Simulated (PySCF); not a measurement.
## Run report: CH$_{3}$Al, frequency calculation

CH$_{3}$Al, computed with RKS PBE0-D4/def2-TZVP, density fitting (PySCF 2.14.0).

The geometry comes from this level: PBE0-D4/def2-TZVP.

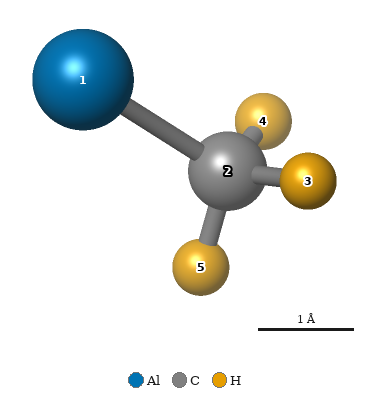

Figure 1. The input geometry (ball-and-stick view, seen at a tilt; atoms are numbered from 1 in the order of the input). Sticks mark near contacts.

### Input
```python
import json, numpy as np
from pyscf import gto, scf, dft, mp, cc
EV, BOHR = 27.211386245988, 0.529177210903
mol = gto.M(atom="""
Al -0.654366 -0.109054 -1.397639
C 0.594987 1.202311 -0.577987
H 1.562167 0.744522 -0.331820
H 0.191888 1.623356 0.352495
H 0.799778 2.045456 -1.250812
""", basis="def2-tzvp", charge=0, spin=0, max_memory=8670, verbose=0)
def mean_field(mol, dm=None):
    mf = dft.RKS(mol, xc="pbe0").density_fit()
    mf.conv_tol = 1e-9; mf.grids.level = 4
    mf.kernel(dm0=dm)
    if not mf.converged: mf = mf.newton().run(mf.mo_coeff, mf.mo_occ)
    assert mf.converged
    return mf
def d4(mol):
    from pyscf.dispersion.dftd4 import DFTD4Dispersion
    real = gto.M(atom=[(mol.atom_pure_symbol(i), mol.atom_coord(i)) for i in range(5)], unit='B', charge=mol.charge, spin=None, basis='def2-svp', verbose=0)
    r = DFTD4Dispersion(real, xc="pbe0", atm=True).get_dispersion(grad=True); return r["energy"], r["gradient"]
def energy_and_gradient(mol, dm=None):
    mf = mean_field(mol, dm); e, g = d4(mol)
    return mf, (mf.e_tot + e) * EV, (mf.nuc_grad_method().kernel()[:5] + g) * EV / BOHR
out = {}
from pyscf.hessian import thermo
mf = mean_field(mol); n = mol.natm; h = mf.Hessian().kernel(); x0 = mol.atom_coords()
for i in range(n):
    for a in range(3):
        g = []
        for s in (1, -1):
            x = x0.copy(); x[i, a] += s * 0.005; g.append(d4(mol.set_geom_(x, unit='B', inplace=False))[1])
        h[i, :, a, :] += (g[0] - g[1]) / 0.01
for i in range(n): h[i, i] -= h[i].sum(0)  # translational sum rule: the analytic Hessian lacks the grid's response
w = thermo.harmonic_analysis(mol, h, imaginary_freq=False)['freq_wavenumber']; r = w[w > 0] * 1.239842e-4; T = [298.15, 498.15, 698.15, 898.15]
print("Vibrations: " + " ".join(f"{a:.2f}" for a in w) + f" cm⁻¹, zero-point energy {r.sum() / 2:.6f} eV")
A = [r.sum() / 2 + 8.617333e-5 * t * np.log(1 - np.exp(-r / 8.617333e-5 / t)).sum() for t in T]
out.update(energy=(mf.e_tot + d4(mol)[0]) * EV, converged=True, hessian=(h.transpose(0, 2, 1, 3).reshape(3 * n, -1) * EV / BOHR**2).round(5).tolist(), temperatures=T, free_energy=A)
out['s2'] = mf.spin_square()[0]; out['nelec'] = mol.nelec
print(f"Total energy {out['energy']:.6f} eV, <S^2> {out['s2']:.4f}")
json.dump(out, open("out.json", "w"), default=float)
```

Command:
```bash
OMP_NUM_THREADS=4 python run.py
```

### Output
```
Vibrations: 442.44 442.58 578.41 1182.64 1416.78 1416.91 2996.71 3081.77 3082.03 cm⁻¹, zero-point energy 0.907582 eV
Total energy -7677.985417 eV, <S^2> 0.0000
```

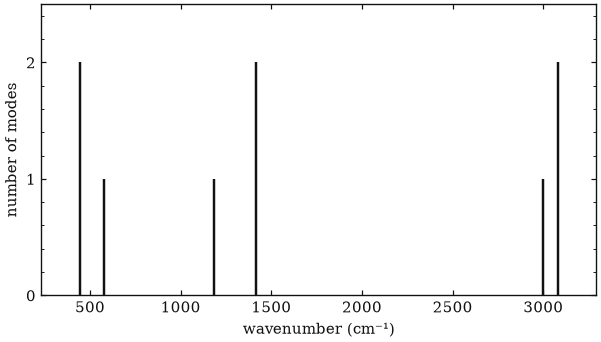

Figure 2. Harmonic vibrational wavenumbers from the force constants; neighbouring modes closer than 12 cm⁻¹ are counted in one stick. 9 modes from 442 to 3082 cm⁻¹, none imaginary.

### Results in brief

| quantity | value |
| --- | --- |
| outcome | converged |
| total energy | −7677.9854 eV |
| hardware | 4 threads of Arm Neoverse V1, 23 GiB of memory available, shared host |
| wall time | 24 s (CPU time 82 s) |
| peak memory | 1.2 GiB |
